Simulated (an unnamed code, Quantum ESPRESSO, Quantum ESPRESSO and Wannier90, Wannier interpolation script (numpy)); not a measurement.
**free-standing triangular Nb monolayer, spacing 3.069 A: anomalous Hall and Nernst conductivities from Wannier functions**

Aim: the intrinsic anomalous Hall and Nernst conductivities of free-standing triangular Nb monolayer, spacing 3.069 A, and how far they are converged.

Program: Quantum ESPRESSO and Wannier90. Level of theory: PBE, plane waves, spinors with spin–orbit coupling; Wannier interpolation. Results are calculated unless marked as measured.

## 1. The starting structure

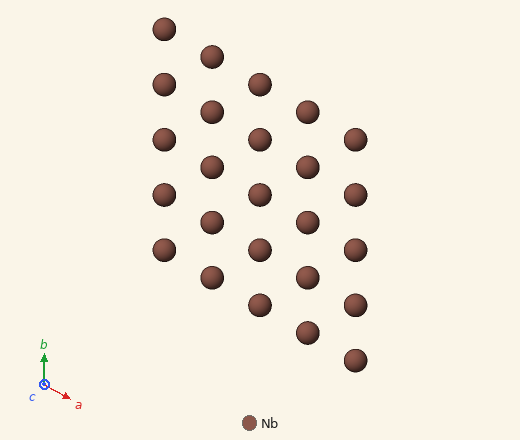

Start, viewed from above; niobium brown. 4×4×1 cells are drawn. Some periodic images of atoms are drawn too.

The cell holds 1 atom: 1 Nb. Its edges and angles: a = 3.069 Å, b = 3.069 Å, c = 14.000 Å, α = 90.0°, β = 90.0°, γ = 120.0°. model lattice. Vacuum lies along c.

 

## 2. SCF on spinors

Anomalous and spin Hall currents need spin–orbit coupling here, so the states are spinors from the start. The run fixes the density and the energy scale for the windows of the Wannier step. With the coupling on, the direction of the moments lowers the symmetry and decides which components may be finite.

Starting order: parallel moments, majority spin along (0.00, 0.00, 1.00).

scf.in reads:

```
&control
  calculation = 'scf', prefix = 'w', outdir = './tmp', pseudo_dir = './pseudo'
/
&system
  ibrav = 0, nat = 1, ntyp = 1
  ecutwfc = 70
  occupations = 'smearing', smearing = 'fd', degauss = 0.003675
  nbnd = 29
  noncolin = .true., lspinorb = .true.
  starting_magnetization(1) = 0.115, angle1(1) = 0.0000, angle2(1) = 0.0000
/
&electrons
  conv_thr = 1e-09, mixing_beta = 0.1, mixing_mode = 'plain', electron_maxstep = 100
/
CELL_PARAMETERS angstrom
 3.06900000 0.00000000 0.00000000
 -1.53450000 2.65783200 0.00000000
 0.00000000 0.00000000 14.00000000
ATOMIC_SPECIES
 Nb 1.0 Nb.upf
ATOMIC_POSITIONS crystal
 Nb 0.00000000 0.00000000 0.50000000
K_POINTS automatic
 6 6 1 0 0 0
```

Run with:

```
> OMP_NUM_THREADS=1 mpirun -n 2 pw.x -nk 2 -in scf.in > scf.out
```

Output:

```text
[excerpt: banner, timings and solver notes left out]
Program PWSCF v.7.5 starts
     bravais-lattice index     =            0
     lattice parameter (alat)  =       5.7996  a.u.
     unit-cell volume          =     770.6356 (a.u.)^3
     number of atoms/cell      =            1
     number of atomic types    =            1
     number of electrons       =        13.00
     number of Kohn-Sham states=           29
     kinetic-energy cutoff     =      70.0000  Ry
     charge density cutoff     =     280.0000  Ry
     scf convergence threshold =      1.0E-09
     mixing beta               =       0.1000
     number of iterations used =            8  plain     mixing
     Exchange-correlation= PBE
                           (   1   4   3   4   0   0   0)
     Noncollinear calculation with spin-orbit
     celldm(1)=   5.799569  celldm(2)=   0.000000  celldm(3)=   0.000000
     celldm(4)=   0.000000  celldm(5)=   0.000000  celldm(6)=   0.000000
     crystal axes: (cart. coord. in units of alat)
               a(1) = (   1.000000   0.000000   0.000000 )
               a(2) = (  -0.500000   0.866025   0.000000 )
               a(3) = (   0.000000   0.000000   4.561746 )
     reciprocal axes: (cart. coord. in units 2 pi/alat)
               b(1) = (  1.000000  0.577350 -0.000000 )
[... cut ...]
     estimated scf accuracy    <       0.00000002 Ry
     total magnetization       =     0.00     0.00    -0.00 Bohr mag/cell
     absolute magnetization    =     0.00 Bohr mag/cell
     iteration #100     ecut=    70.00 Ry     beta= 0.10
     total energy              =    -124.36246545 Ry
     estimated scf accuracy    <          1.0E-09 Ry
     total magnetization       =     0.00     0.00    -0.00 Bohr mag/cell
     absolute magnetization    =     0.00 Bohr mag/cell
     End of self-consistent calculation
     convergence NOT achieved after 100 iterations: stopping
     XML data file, charge density
     Called by init_run:
     Called by electrons:
     Called by c_bands:
     Called by *egterg:
     Called by h_psi:
                                        0.00s GPU  (    1654 calls)
     General routines
     Parallel routines
=------------------------------------------------------------------------------=
   JOB DONE.
=------------------------------------------------------------------------------=
=------------------------------------------------------------------------------=
   JOB DONE.
=------------------------------------------------------------------------------=
```

Elapsed: 3.5 min, on 2 MPI ranks of Arm Neoverse V2, shared host.

The run stopped without converging, so none of its numbers is a property of the system.

## 3. Outcome

```json
{"Hall conductivities": "none obtained"}
```

What this shows: The self-consistent run didn't converge, so no Wannier model was built.

[Logs and program files are shortened in this print: banners, set-up blocks, solver, clock and traceback lines can be left out without a mark of their own.]

[Logs are printed without paths, hosts, clocks, repeated set-up lines and the standing remarks that a program may print on its own settings, such as how far it seeks lower states.]

[Hosts, paths, dates, database ids (printed as entryN), source tags and the programs' standing remarks are cut or masked in the printed files.]

[Where a cell is said to come from a database of computed structures, the database is the Materials Project.]

[Lattice constants of own cells that a recipe calls measured were typed without a cited source.]
